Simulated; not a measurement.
**Single-point calculation, with input and output: RbErSe2 (part 1 of 3)**

RbErSe2 (8 atoms in the cell), computed with DFT r2SCAN+U, scalar-relativistic, plane waves, PAW, Ueff = 1 eV on Er atom 2 f; Ueff = 1 eV on Er atom 6 f.

The structure was built on a prototype by a generator; it need not be a known phase. The run did not end well. It belongs to a series of runs on one base structure; here: random orbitals: random, high filling.

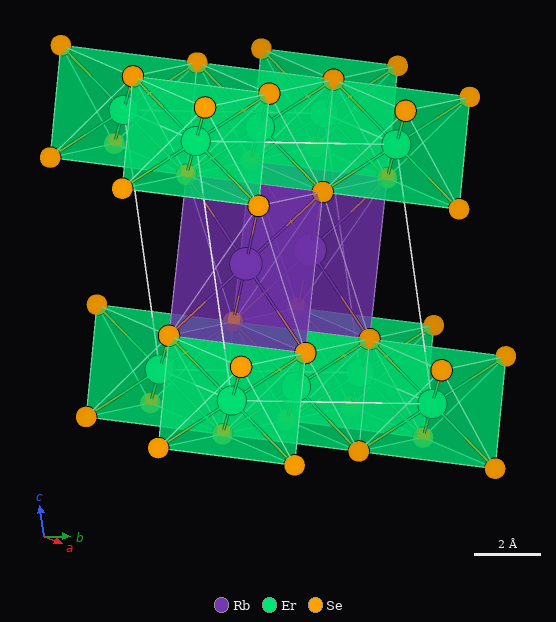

Figure 1. The input geometry (polyhedral view of the reduced cell, seen at an oblique angle; polyhedra are completed across the faces of the cell). An atom can appear more than once, as a periodic image.

Input:
```yaml
crystal:
  lattice:
    - [2.10586389, 1.21582108, 7.64508951]
    - [-2.10586389, 1.21582108, 7.64508951]
    - [0.0, -4.86328434, 15.29017902]
  atoms:
    - { symbol: Rb, position: [0.5, 0.5, 0.25] }
    - { symbol: Er, position: [0.0, 0.0, 0.0], spin: 3.0 }
    - { symbol: Se, position: [0.2667, 0.2667, 0.13335] }
    - { symbol: Se, position: [0.7333, 0.7333, 0.36665] }
    - { symbol: Rb, position: [0.5, 0.5, 0.75] }
    - { symbol: Er, position: [0.0, 0.0, 0.5], spin: -3.0 }
    - { symbol: Se, position: [0.2667, 0.2667, 0.63335] }
    - { symbol: Se, position: [0.7333, 0.7333, 0.86665] }
basis:
  ecutwfc: 500
  ecutrho_ratio: 4
kpoints:
  mp_grid: { grid: [5, 5, 3] }
hamiltonian:
  xc: r2scan
  hubbard:
    sites:
      - { site: 1, l: f, u_eff: 1.0, starting_ns: [{ spin: up, occupation_matrix: s1up }, { spin: down, occupation_matrix: s1down }] }
      - { site: 5, l: f, u_eff: 1.0, starting_ns: [{ spin: up, occupation_matrix: s5up }, { spin: down, occupation_matrix: s5down }] }
    occupation_matrices:
      s1up:
        matrix:
          - [0.97, 0.0, 0.0, 0.0, 0.0, 0.0, 0.0]
          - [0.0, 0.97, 0.0, 0.0, 0.0, 0.0, 0.0]
          - [0.0, 0.0, 0.97, 0.0, 0.0, 0.0, 0.0]
          - [0.0, 0.0, 0.0, 0.97, 0.0, 0.0, 0.0]
          - [0.0, 0.0, 0.0, 0.0, 0.97, 0.0, 0.0]
          - [0.0, 0.0, 0.0, 0.0, 0.0, 0.97, 0.0]
          - [0.0, 0.0, 0.0, 0.0, 0.0, 0.0, 0.97]
      s1down:
        matrix:
          - [0.63957, 0.22367, -0.09391, 0.00994, -0.09132, 0.30858, -0.20546]
          - [0.22367, 0.35066, 0.1746, -0.11936, 0.18937, -0.06347, -0.26484]
          - [-0.09391, 0.1746, 0.32251, -0.10881, -0.07496, -0.30067, -0.22069]
          - [0.00994, -0.11936, -0.10881, 0.91039, 0.02909, -0.05665, -0.15112]
          - [-0.09132, 0.18937, -0.07496, 0.02909, 0.9094, 0.03449, 0.04518]
          - [0.30858, -0.06347, -0.30067, -0.05665, 0.03449, 0.42598, 0.16372]
          - [-0.20546, -0.26484, -0.22069, -0.15112, 0.04518, 0.16372, 0.3815]
      s5up:
        matrix:
          - [0.78375, -0.01587, 0.02275, -0.17982, -0.0986, 0.17172, -0.26445]
          - [-0.01587, 0.89562, -0.13319, -9.0e-05, 0.13473, -0.07602, -0.15235]
          - [0.02275, -0.13319, 0.71672, 0.06212, 0.26302, -0.19635, -0.2159]
          - [-0.17982, -9.0e-05, 0.06212, 0.49534, 0.21894, 0.37502, -0.02933]
          - [-0.0986, 0.13473, 0.26302, 0.21894, 0.24011, 0.04878, -0.11527]
          - [0.17172, -0.07602, -0.19635, 0.37502, 0.04878, 0.57756, -0.0444]
          - [-0.26445, -0.15235, -0.2159, -0.02933, -0.11527, -0.0444, 0.23091]
      s5down:
        matrix:
          - [0.97, 0.0, 0.0, 0.0, 0.0, 0.0, 0.0]
          - [0.0, 0.97, 0.0, 0.0, 0.0, 0.0, 0.0]
          - [0.0, 0.0, 0.97, 0.0, 0.0, 0.0, 0.0]
          - [0.0, 0.0, 0.0, 0.97, 0.0, 0.0, 0.0]
          - [0.0, 0.0, 0.0, 0.0, 0.97, 0.0, 0.0]
          - [0.0, 0.0, 0.0, 0.0, 0.0, 0.97, 0.0]
          - [0.0, 0.0, 0.0, 0.0, 0.0, 0.0, 0.97]
    ns_hold: { iters: 12 }
scf:
  occupations: { method: gaussian, width: 0.05 }
  lower_state_search: "off"
  max_iter: 150
output:
  forces: true
  stress: true
  eigenvalues: true
  populations: true
  hubbard: { sites: [{ site: 1, l: f }, { site: 5, l: f }] }
magnetization:
  spin_polarized: true
```

Run on 8 threads of Arm Neoverse V1, 24 GiB of memory available, shared host.

Launched with:
```bash
dft run input.yaml --threads 8 --pin off --max-ram 12288MiB --backend cpu --events-out ev --progress --plain --runs-dir out
```

Log:
```
Warning: crystal.symmetry: narrowed to the stabiliser of the occupation matrices — unitary ops 4 → 2, anti-unitary 4 → 0; lowered by the specified shells (site 1, l: f), (site 5, l: f); largest admitted image defect 4.4e-16, smallest excluded 6.7e-1 — at a splitting's scale: the group the occupation matrices' own texture admits
basis.fft_grid_basis auto: the FFT boxes are laid along the combinations [[1, -1, 0], [0, 1, 0], [-1, -1, 1]] of the cell's own vectors, 4.212, 8.022 and 7.295 Å long. The dense box has 32×60×54 points. Along the cell's own vectors, as sized, it would have 60×60×120, 4.17 times as many. Of the 4 symmetry operations that the crystal satisfies within crystal.symmetry.tolerance (time reversal apart; of a slab, those that keep its plane) the dense box along the cell's own vectors carries 4, and the one as laid loses 2 of those. basis.fft_grid_basis: typed keeps the cell's own vectors: state it where this run's energies or levels are differenced outside the engine with another run's, or held beside a run that keeps those vectors.
Rb: projections on atomic orbitals take those of the free atom [Ar 3d10] 4s2 4p6 5s1, of charge +0.00 (hamiltonian.pseudopotentials.projection_atoms); the dataset's partial waves leave at most 2.5e-6 of an orbital's norm unspanned inside its sphere
Er: projections on atomic orbitals take those of the free atom [Kr 4d10] 4f12 5s2 5p6 5d0 6s2, of charge +0.00 (hamiltonian.pseudopotentials.projection_atoms); the dataset's partial waves leave at most 1.3e-4 of an orbital's norm unspanned inside its sphere
Se: projections on atomic orbitals take those of the free atom [Ar] 3d10 4s2 4p4, of charge +0.00 (hamiltonian.pseudopotentials.projection_atoms); the dataset's partial waves leave at most 2.3e-6 of an orbital's norm unspanned inside its sphere
Engine: dft, aarch64-unknown-linux-gnu
Pseudopotentials: kind: paw
Pseudopotential: Rb, paw, valence charge 9, recommended cutoff 500 eV (meta_gga), Rb.paw
Pseudopotential: Er, paw, valence charge 22, recommended cutoff 500 eV (meta_gga), Er.paw
Pseudopotential: Se, paw, valence charge 16, recommended cutoff 500 eV (meta_gga), Se.paw
Functional definition: r2SCAN
  parameter k0 = 0.174
  parameter k1 = 0.065
  parameter a1 = 4.9479
  exchange = r2scan_x(k0 = k0, k1 = k1, a1 = a1)
  correlation = r2scan_c
Crystal: 8 atoms, lattice volume = 234.890 Å³
Basis set: ecut = 500 eV, 5993 PW (Γ), FFT grids on a1−a2, a2, −a1−a2+a3, exchange–correlation on 128×240×216 points (64 copies of the dense FFT grid, shifted against one another)
Bands: 80, of which v1, the nominal top of the filled ones, is band 63 counted from 1 (62 counted from 0)
Symmetry: 2 space group operations
k-points: 38 of 75
Non-local potential: Rb, projectors of the file, l = 0: 3, l = 1: 2, l = 2: 2
Non-local potential: Er, projectors of the file, l = 0: 3, l = 1: 2, l = 2: 2, l = 3: 3
Non-local potential: Se, projectors of the file, l = 0: 2, l = 1: 2, l = 2: 3, l = 3: 1
PAW form: soft (Blöchl's): semilocal exchange-correlation on the pseudo side does not see the compensation charge
PAW frozen core: Rb, regenerated for the run's functional (the file was generated under x = pbe(κ = 0.804, μ = 0.2195149727645171), c = pbe(β = 0.06672455060314922))
PAW frozen core: Er, regenerated for the run's functional (the file was generated under x = pbe(κ = 0.804, μ = 0.2195149727645171), c = pbe(β = 0.06672455060314922))
PAW frozen core: Se, regenerated for the run's functional (the file was generated under x = pbe(κ = 0.804, μ = 0.2195149727645171), c = pbe(β = 0.06672455060314922))
PAW one-centre angular grid: Rb, 302 points (default); XC on 160 Gauss nodes
PAW one-centre angular grid: Er, 2702 points (default); XC on 160 Gauss nodes
PAW one-centre angular grid: Se, 590 points (default); XC on 160 Gauss nodes
Initial density: superposition of atomic densities (chi_scale 0.1, normalization cell, long waves kept (reshape's long-wave potential 0.05 eV rms))
Starting moments: Σ|m| = 6 μB on 2 of 8 sites
Initial wavefunctions: pseudopotential atomic-orbital guess
Functional: x = r2scan, c = r2scan; τ floored in thin density (d = 2e-4 eV/Å³)
```

Timing: the run behind this (8 atoms in its input) was stopped at its time limit after 3.9 min of wall time on 8 threads of Arm Neoverse V1. The machine was shared, and the program was a development build.
